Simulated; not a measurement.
Run report: Ge2HSe2, single-point calculation

System: Ge2HSe2 (10 atoms in the cell).
Method: DFT, PBE, plane waves, PAW, spin-polarised.

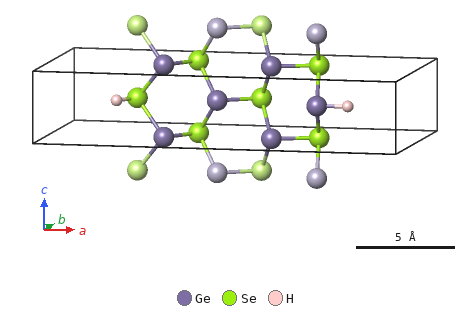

The structure as given in the input (ball-and-stick view of the cell of the calculation, with the vacuum cut short, seen slightly off an axis; neighbours outside the cell are drawn fainter). An atom can appear more than once, as a periodic image.

**Input**
```yaml
crystal:
  lattice:
    - [22.1, 0.0, 0.0]
    - [0.0, 10.7, 0.0]
    - [0.0, 0.0, 3.7490212673]
  atoms:
    - { symbol: Ge, position: [0.3369018624, 0.4296640266, 0.0] }
    - { symbol: Ge, position: [0.4559656034, 0.5041787877, 0.5] }
    - { symbol: Ge, position: [0.5870762242, 0.4864717776, 0.0] }
    - { symbol: Ge, position: [0.7041829925, 0.4069416792, 0.5], spin: 1.0 }
    - { symbol: Se, position: [0.2645989636, 0.5163112184, 0.5], spin: 1.0 }
    - { symbol: Se, position: [0.398397052, 0.625051891, 0.0] }
    - { symbol: Se, position: [0.547073526, 0.6378139163, 0.5] }
    - { symbol: Se, position: [0.6917718159, 0.570945004, 0.0] }
    - { symbol: H, position: [0.7759470258, 0.4259848745, 0.5] }
    - { symbol: H, position: [0.2276127798, 0.4003190871, 0.5] }
basis:
  ecutwfc: 420
  xc_grid: 3
  ecutrho_ratio: 12
kpoints:
  mp_grid: { grid: [1, 1, 15] }
hamiltonian:
  xc: pbe
scf:
  occupations: { method: gaussian, width: 0.05 }
output:
  forces: true
  eigenvalues: true
  stress: true
magnetization:
  spin_polarized: true
```

Launch command:
```bash
dft run input.yaml --threads 4 --pin off --max-ram 11264MiB --backend cpu --events-out ev --progress --plain --runs-dir out
```

**Output**
```
Engine: dft, x86_64-unknown-linux-gnu
Pseudopotentials: kind: paw
Pseudopotential: Ge, paw, valence charge 14, recommended cutoff 420 eV (normal), Ge.paw
Pseudopotential: Se, paw, valence charge 16, recommended cutoff 420 eV (normal), Se.paw
Pseudopotential: H, paw, valence charge 1, recommended cutoff 420 eV (normal), H.paw
Functional definition: PBE
  parameter kappa = 0.804
  parameter beta = 0.06672455060314922
  exchange = pbe_x(kappa = kappa, mu = beta*pi^2/3)
  correlation = pbe_c(beta = beta)
Crystal: 10 atoms, lattice volume = 886.531 Å³
Basis set: ecut = 420 eV, 17299 PW (Γ), exchange–correlation on 768×375×135 points (27 copies of the dense FFT grid, shifted against one another)
Bands: 75, of which v1, the nominal top of the filled ones, is band 61 counted from 1 (60 counted from 0)
Symmetry: 2 space group operations
Space group: Pm (ITA 6), of the structure as read, at distance tolerance 9.6e-5 Å
Magnetic group: BNS 6.18 (UNI 25), of the structure as read, at distance tolerance 9.6e-5 Å
k-points: 8 of 15
Non-local potential: Ge, projectors of the file, l = 0: 2, l = 1: 2, l = 2: 3, l = 3: 1
Non-local potential: Se, projectors of the file, l = 0: 2, l = 1: 2, l = 2: 3, l = 3: 1
Non-local potential: H, projectors of the file, l = 0: 2, l = 1: 1
PAW form: soft (Blöchl's): semilocal exchange-correlation on the pseudo side does not see the compensation charge
PAW one-centre angular grid: Ge, 590 points (default); XC on 64 Gauss nodes
PAW one-centre angular grid: Se, 590 points (default); XC on 64 Gauss nodes
PAW one-centre angular grid: H, 110 points (default); XC on 64 Gauss nodes
Initial density: superposition of atomic densities (neutral atoms: chi_scale 0, normalization atom)
Starting moments: Σ|m| = 2 μB on 2 of 10 sites
Initial wavefunctions: pseudopotential atomic-orbital guess
Functional: x = pbe(κ = 0.804, μ = 0.2195149727645171), c = pbe(β = 0.06672455060314922)
iter 1 solved again at ethr=2.95e-3 eV; its pass at ethr=3.10e-3 eV (dr2=3.60e0 eV) is discarded
SCF iter   1: F=—  HF=-39089.067023 eV  |F-HF|=—  |Δ(HF+E_count)|=         —  Δρ=2.23e-2 (↑2.22e-2 ↓2.23e-2)  dr2=3.60e0  dr2_m=3.38e0  M=0.000 μB ∫|m|=0.200 μB  β_m=0.30  ethr=2.95e-3  ⟨swp⟩=1.3  Hψ=6254  notcnv=0
preconditioner: auto → Resta (q_TF=auto, 1.960 Å⁻¹)  ε∞=1.7  [insulator: Δε(μ)=2.463 eV  Ē_g=9.346 eV  σ=0.050 eV  W_gap=1.00  n_scr=108 (ndim 8)  ℏωp=8.1 eV  f_vac=0.685  D(μ)=0.00/eV (n_scr^D=0)  ε∞_Penn≈1.7  vacuum switching on, ρ_ref=6.3e-3 e/Å³]
spin=Collinear: Resta preconditioning applied to the charge; magnetization (m = ρ↑ − ρ↓) channel mixes plain (no charge-response kernel on spin).
SCF iter   2: F=—  HF=-39088.542734 eV  |F-HF|=—  |Δ(HF+E_count)|=   5.24e-1  Δρ=1.55e-2 (↑1.54e-2 ↓1.55e-2)  dr2=1.14e0  dr2_m=1.67e0  M=0.000 μB ∫|m|=0.159 μB  β_m=0.30  ethr=2.95e-3  ⟨swp⟩=2.8  Hψ=2883  notcnv=0  defer=38
SCF iter   3: F=—  HF=-39088.375933 eV  |F-HF|=—  |Δ(HF+E_count)|=   1.67e-1  Δρ=1.04e-2 (↑1.04e-2 ↓1.04e-2)  dr2=2.21e-1  dr2_m=8.26e-1  M=0.000 μB ∫|m|=0.124 μB  β_m=0.30  ethr=9.33e-4  ⟨swp⟩=2.6  Hψ=1664  notcnv=0  defer=94
SCF iter   4: F=—  HF=-39088.383037 eV  |F-HF|=—  |Δ(HF+E_count)|=   7.10e-3  Δρ=7.20e-3 (↑7.11e-3 ↓7.20e-3)  dr2=2.53e-2  dr2_m=4.09e-1  M=0.000 μB ∫|m|=0.098 μB  β_m=0.30  ethr=1.81e-4  ⟨swp⟩=2.8  Hψ=1568  notcnv=0  defer=102
SCF iter   5: F=—  HF=-39088.404862 eV  |F-HF|=—  |Δ(HF+E_count)|=   2.18e-2  Δρ=5.03e-3 (↑4.98e-3 ↓5.03e-3)  dr2=4.14e-3  dr2_m=2.02e-1  M=0.000 μB ∫|m|=0.077 μB  β_m=0.30  ethr=2.07e-5  ⟨swp⟩=2.0  Hψ=1386  notcnv=0  defer=102
SCF iter   6: F=—  HF=-39088.416682 eV  |F-HF|=—  |Δ(HF+E_count)|=   1.18e-2  Δρ=3.52e-3 (↑3.51e-3 ↓3.52e-3)  dr2=3.85e-4  dr2_m=1.00e-1  M=0.000 μB ∫|m|=0.060 μB  β_m=0.30  ethr=3.39e-6  ⟨swp⟩=2.2  Hψ=1709  notcnv=0  defer=102
Mixer restart at iter 6: flushing history
spin-set hold released at iteration 6 (site moments contracting): the magnetisation degrees of freedom join the quasi-Newton model from the next iteration; the mixer history was flushed
SCF iter   7: F=—  HF=-39088.422442 eV  |F-HF|=—  |Δ(HF+E_count)|=   5.76e-3  Δρ=2.48e-3 (↑2.47e-3 ↓2.48e-3)  dr2=1.77e-4  dr2_m=4.97e-2  M=0.000 μB ∫|m|=0.048 μB  β_m=0.65  ethr=3.16e-7  ⟨swp⟩=2.0  Hψ=1794  notcnv=0  defer=102
SCF iter   8: F=—  HF=-39088.428640 eV  |F-HF|=—  |Δ(HF+E_count)|=   6.20e-3  Δρ=6.59e-5 (↑6.14e-5 ↓6.59e-5)  dr2=3.17e-4  dr2_m=2.29e-5  M=0.000 μB ∫|m|=0.011 μB  β_m=0.59  ethr=1.45e-7  ⟨swp⟩=3.0  Hψ=2290  notcnv=0  defer=102
SCF iter   9: F=—  HF=-39088.428651 eV  |F-HF|=—  |Δ(HF+E_count)|=   1.12e-5  Δρ=5.06e-5 (↑5.06e-5 ↓4.36e-5)  dr2=2.49e-4  dr2_m=9.62e-6  M=0.000 μB ∫|m|=0.007 μB  β_m=0.47  ethr=1.45e-7  ⟨swp⟩=2.0  Hψ=1394  notcnv=0  defer=102
SCF iter  10: F=—  HF=-39088.428610 eV  |F-HF|=—  |Δ(HF+E_count)|=   4.09e-5  Δρ=2.94e-5 (↑2.86e-5 ↓2.94e-5)  dr2=1.66e-6  dr2_m=6.71e-6  M=0.000 μB ∫|m|=0.006 μB  β_m=0.71  ethr=1.45e-7  ⟨swp⟩=2.0  Hψ=1290  notcnv=0  defer=102
SCF iter  11: F=—  HF=-39088.428557 eV  |F-HF|=—  |Δ(HF+E_count)|=   5.34e-5  Δρ=1.33e-5 (↑1.33e-5 ↓1.03e-5)  dr2=9.77e-6  dr2_m=7.23e-7  M=0.000 μB ∫|m|=0.002 μB  β_m=0.58  ethr=1.36e-9  ⟨swp⟩=3.0  Hψ=2285  notcnv=0  defer=102
SCF iter  12: F=—  HF=-39088.428556 eV  |F-HF|=—  |Δ(HF+E_count)|=   5.70e-7  Δρ=3.33e-6 (↑3.24e-6 ↓3.33e-6)  dr2=2.02e-7  dr2_m=7.77e-8  M=0.000 μB ∫|m|=0.001 μB  β_m=0.61  ethr=1.36e-9  ⟨swp⟩=2.5  Hψ=1848  notcnv=0  defer=102
SCF iter  13: F=—  HF=-39088.428557 eV  |F-HF|=—  |Δ(HF+E_count)|=   1.47e-7  Δρ=1.93e-6 (↑1.67e-6 ↓1.93e-6)  dr2=1.04e-7  dr2_m=2.12e-8  M=0.000 μB ∫|m|=0.000 μB  β_m=0.60  ethr=8.20e-11  ⟨swp⟩=14.6  Hψ=5305  notcnv=0
SCF iter  14: F=—  HF=-39088.428557 eV  |F-HF|=—  |Δ(HF+E_count)|=   3.25e-8  Δρ=9.84e-7 (↑9.84e-7 ↓8.14e-7)  dr2=1.81e-8  dr2_m=5.50e-9  M=0.000 μB ∫|m|=0.000 μB  β_m=0.53  ethr=8.20e-11  ⟨swp⟩=3.9  Hψ=3329  notcnv=0
SCF iter  15: F=—  HF=-39088.428557 eV  |F-HF|=—  |Δ(HF+E_count)|=   9.33e-9  Δρ=2.85e-7 (↑2.76e-7 ↓2.85e-7)  dr2=1.09e-9  dr2_m=5.55e-10  M=0.000 μB ∫|m|=0.000 μB  β_m=0.51  ethr=1.48e-11  ⟨swp⟩=3.5  Hψ=3308  notcnv=0
SCF iter  16: F=-39088.428557 eV  HF=-39088.428557 eV  |F-HF|=3.64e-11  |Δ(HF+E_count)|=   1.17e-9  Δρ=9.87e-8 (↑9.87e-8 ↓9.72e-8)  dr2=2.09e-10  dr2_m=5.88e-11  M=0.000 μB ∫|m|=0.000 μB  ethr=1.00e-12  ⟨swp⟩=3.2  Hψ=2515  notcnv=0
SCF 1 converged in 16 iterations: F = -39088.428557 eV  dr2 = 2.09e-10
  greatest PAW one-centre occupation: 1.000 electrons in one spin orbital (limit 2), on the Se atom at site 4 (counted from 0), in its partial waves of l = 2
```

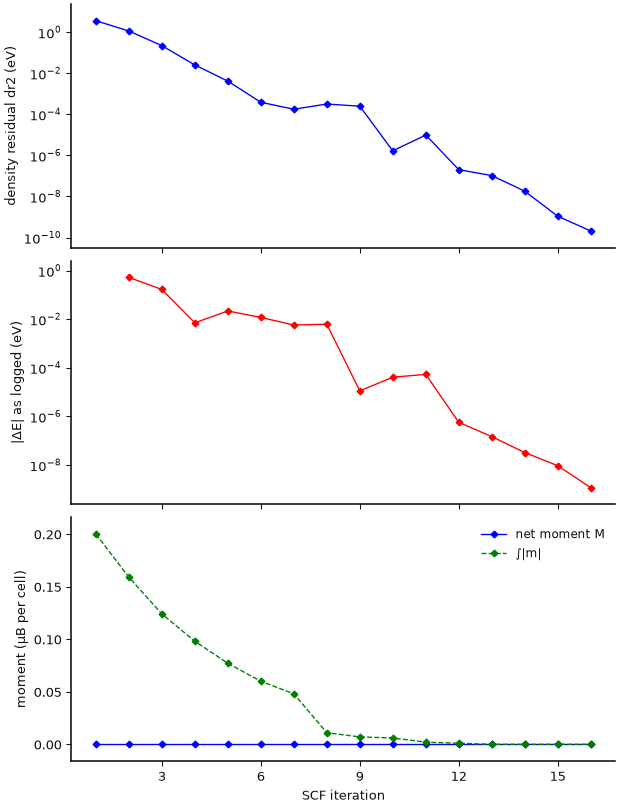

Convergence of the self-consistent field: density residual dr2, size of the energy change and magnetic moment against the SCF iteration. The residual comes down, with one marked jump up, by a factor of about 6, at step 11. The net moment stays at 0.0 μB per cell, and ∫|m| falls to zero.

```
WARN: the starting moments were not kept: the SCF closed with an absolute magnetisation of 2.0e-5 μB, where they sum to 2 μB in size (2 sites). That is at most 0.1 of that sum. Measured as dr2_m measures the in/out step, that magnetisation stands 1.4e-11 eV from none, at or under the dr2_threshold of 1.0e-7 eV: it is no larger than a step whose dr2_m would equal this threshold. The system may hold no moment; this SCF shows only that its start led to no more than that. To try another start: raise the starting moments (crystal.atoms[].spin, magnetization.per_species, magnetization.initial_magnetization, or on a non-collinear deck that types none of these the spinor_matrix: blocks that start its atoms; where the total moment is fixed, keep their sum and leave initial_magnetization as it is; typed ones take the place of any that the run laid by itself, positive ones on a crystal's lanthanoids without a Hubbard term where scf.initial_density.shell_occupations: [] is typed) or, if the notice of its spin-set hold's release reads "site moments contracting" or "site moments show no strong build", lengthen the hold (scf.mixing.spin_hold: { on: { confirm: 4 } }). Each may lead to a state that holds a moment. A second SCF, from the converged charge density, with the starting moments and any scf.initial_density.shell_occupations laid on it anew, would have followed, and was not run: the deck does not ask for one (magnetization.retry_lost_moments is false, the default). To let it run, set magnetization.retry_lost_moments: true and run the deck again, where that key's refused combinations let it; where memory then withholds it, that run's warning says so.
SCF converged after 16 iterations
Magnetization: 0.0000 μB (61.0000 up, 61.0000 down)
Absolute magnetization: 0.0000 μB (∫|ρ↑−ρ↓|, with the PAW one-centre terms)
Spin contamination: 0.0000 ħ² per cell (⟨S²⟩ above its minimum at these occupations)
Per-site moments (μB) at R_I (Å): [(-3.545106625198876e-7, 1.0285915416845046), (3.377008208297744e-8, 1.018693318612694), (5.162947328135087e-7, 1.0246713225206756), (5.759983482580971e-8, 0.6595961267588919), (1.5616318915153035e-7, 0.6130175358004829), (2.8461585718881267e-7, 1.0285915416845046), (-1.0069425041037643e-7, 1.018693318612694), (-2.3425455524450723e-6, 1.0246713225206756), (-4.0373030429097225e-7, 0.6595961267588919), (-8.876096649405189e-7, 0.6130175358004829)]
Free energy (F): -39088.428557 eV
Harris-Foulkes:  -39088.428557 eV  (|F-HF|=3.64e-11)
Internal energy: -39088.428557 eV  (E = F + TS)
E sigma→0 (E₀):  -39088.428557 eV
Fermi energy:    -1.547967 eV
--- Per-component energies (eV) ---
  E_band       = -3352.868931
  E_kinetic    = 933.591653
  E_local      = -68256.048136  (includes V_loc(G=0)·N_el)
  E_nonlocal   = -719.219362
  E_hartree    = 32851.462783
  E_xc         = -731.814417
  E_vxc        = -666.017908  (∫ρ·V_xc dr)
  E_paw        = -15709.824841  (= ΣΔE_a)
  E_vpaw       = -348.101787  (= ΣTr[D̂ρ^β])
  E_aug_tail   = 0.000007  (compensation charges beyond the density's cutoff)
  E_ewald      = 12543.423757
  E_smearing   = -0.000000  (= −TS)
  E_closure    = -0.000000  (closes the sum)
  Σ components = -39088.428557   (vs F -39088.428557, Δ=0.00e0)
--- Forces (eV/Å), atoms counted from 1 ---
  atom   1  Ge     0.00144784     0.00385899     0.00000000
  atom   2  Ge    -0.00389651    -0.00251518    -0.00000000
  atom   3  Ge    -0.00385031     0.00274644     0.00000000
  atom   4  Ge     0.00868218     0.00340474     0.00000000
  atom   5  Se     0.00621576     0.00701466     0.00000000
  atom   6  Se    -0.00379944    -0.00435171    -0.00000000
  atom   7  Se     0.00504336    -0.00010980    -0.00000000
  atom   8  Se     0.00382554    -0.00138138    -0.00000000
  atom   9  H     -0.00973376    -0.00095617    -0.00000000
  atom  10  H     -0.00393316    -0.00770067    -0.00000000
  max |Σ_I F_I| component: 9.92e-6 eV/Å
--- Stress (GPa, compression-positive) ---
       -0.012927       0.003342       0.000000
        0.003342      -0.005824      -0.000000
        0.000000      -0.000000      -0.006934
  P = ⅓ Tr σ = -0.0086 GPa (-0.086 kbar)
--- Band table (eV; the first three rows and the last of 16) ---
  k-point 0 ↑: bands = ["-50.6446", "-50.5992", "-50.5842", "-50.4830", "-50.4806", "-49.8032", "-49.7971", "-49.7792", "-49.7650", "-49.7601", "-49.2957", "-49.2807", "-49.2666", "-49.2248", "-49.2218", "-48.9977", "-48.9924", "-48.9676", "-48.9578", "-48.9504", "-27.0728", "-27.0720", "-27.0078", "-27.0065", "-26.9841", "-26.6143", "-26.6132", "-26.5437", "-26.5396", "-26.5165", "-26.0726", "-26.0715", "-26.0104", "-26.0025", "-25.9817", "-25.4264", "-25.4217", "-25.2810", "-25.2790", "-25.2483", "-16.6990", "-15.8000", "-15.2326", "-14.6134", "-10.2563", "-9.5876", "-9.0997", "-8.9793", "-7.9216", "-5.8107", "-5.2639", "-4.7198", "-4.4090", "-4.0108", "-3.9104", "-3.5344", "-3.3859", "-3.0872", "-2.8638", "-2.7746", "-2.3470", "-0.8313", "-0.4849", "0.3051", "0.3596", "0.5423", "0.9596", "1.1601", "1.7542", "1.9065", "2.1419", "2.1721", "2.4150", "2.4341", "2.7607"]
  k-point 1 ↑: bands = ["-50.6446", "-50.5993", "-50.5842", "-50.4830", "-50.4806", "-49.8032", "-49.7971", "-49.7792", "-49.7650", "-49.7600", "-49.2957", "-49.2807", "-49.2666", "-49.2248", "-49.2218", "-48.9976", "-48.9924", "-48.9676", "-48.9578", "-48.9504", "-27.0727", "-27.0719", "-27.0078", "-27.0067", "-26.9840", "-26.6147", "-26.6127", "-26.5437", "-26.5398", "-26.5164", "-26.0724", "-26.0716", "-26.0103", "-26.0027", "-25.9815", "-25.4268", "-25.4213", "-25.2809", "-25.2792", "-25.2482", "-16.6754", "-15.7749", "-15.2080", "-14.5950", "-10.2481", "-9.5857", "-9.1019", "-8.9820", "-7.9160", "-5.7930", "-5.2784", "-4.9265", "-4.5076", "-4.1880", "-3.8505", "-3.8033", "-3.3091", "-3.1244", "-3.0415", "-2.7148", "-2.3051", "-0.6438", "-0.2751", "0.3688", "0.5181", "0.7225", "0.9098", "0.9943", "1.5768", "1.9603", "2.0242", "2.2092", "2.4367", "2.5050", "2.6709"]
  k-point 2 ↑: bands = ["-50.6446", "-50.5993", "-50.5842", "-50.4830", "-50.4806", "-49.8031", "-49.7971", "-49.7792", "-49.7650", "-49.7600", "-49.2957", "-49.2807", "-49.2666", "-49.2248", "-49.2217", "-48.9976", "-48.9924", "-48.9676", "-48.9578", "-48.9503", "-27.0733", "-27.0710", "-27.0078", "-27.0070", "-26.9837", "-26.6156", "-26.6115", "-26.5436", "-26.5402", "-26.5161", "-26.0728", "-26.0708", "-26.0102", "-26.0031", "-25.9812", "-25.4278", "-25.4201", "-25.2807", "-25.2795", "-25.2479", "-16.6067", "-15.7016", "-15.1367", "-14.5426", "-10.2282", "-9.5879", "-9.1189", "-8.9922", "-7.9038", "-5.7580", "-5.5186", "-5.0900", "-4.9017", "-4.4139", "-4.3021", "-3.7855", "-3.4697", "-3.2278", "-3.1281", "-2.6690", "-2.2658", "-0.2940", "0.1331", "0.3550", "0.5025", "0.7895", "0.9978", "1.2645", "1.3966", "1.7029", "2.0496", "2.2481", "2.5793", "2.6368", "2.6708"]
  k-point 7 ↓: bands = ["-50.6444", "-50.5994", "-50.5842", "-50.4832", "-50.4802", "-49.8028", "-49.7972", "-49.7792", "-49.7652", "-49.7597", "-49.2955", "-49.2808", "-49.2666", "-49.2250", "-49.2213", "-48.9972", "-48.9926", "-48.9676", "-48.9580", "-48.9501", "-27.0785", "-27.0639", "-27.0100", "-27.0069", "-26.9817", "-26.6213", "-26.6042", "-26.5430", "-26.5427", "-26.5139", "-26.0779", "-26.0640", "-26.0096", "-26.0060", "-25.9788", "-25.4344", "-25.4126", "-25.2823", "-25.2790", "-25.2459", "-16.0510", "-15.0778", "-14.5427", "-14.2273", "-10.3288", "-10.0336", "-9.6370", "-9.4056", "-7.8680", "-6.2364", "-6.0618", "-5.6317", "-5.4933", "-5.2023", "-4.8820", "-4.1831", "-4.0991", "-4.0749", "-3.5825", "-3.1276", "-2.7536", "-0.5558", "-0.1856", "0.5666", "0.6562", "0.7934", "0.9043", "1.0783", "1.7325", "1.8332", "2.0343", "2.5174", "2.7881", "3.5715", "3.7346"]
```

**Key numbers**

- outcome: converged
- electrons treated: 122
- free energy: −39088.4286 eV
- Fermi energy: −1.548 eV
- gap on the k-point mesh: 1.43 eV
- net moment of the cell: 0.00 μB
- integrated absolute moment: 0.00 μB
- largest force (length of the vector): 0.010 eV/Å
- hardware: 4 threads of Intel Xeon @ 2.50GHz (Skylake/Cascade Lake), 32 GiB of memory available, shared host
- wall time: 78 s (CPU time 4.9 min)
- peak memory: 4.4 GiB

**Notes**

Settings chosen away from the usual ones: basis.xc_grid set to 3; basis.ecutrho_ratio set to 12. The program warns: some starting moments were not kept.
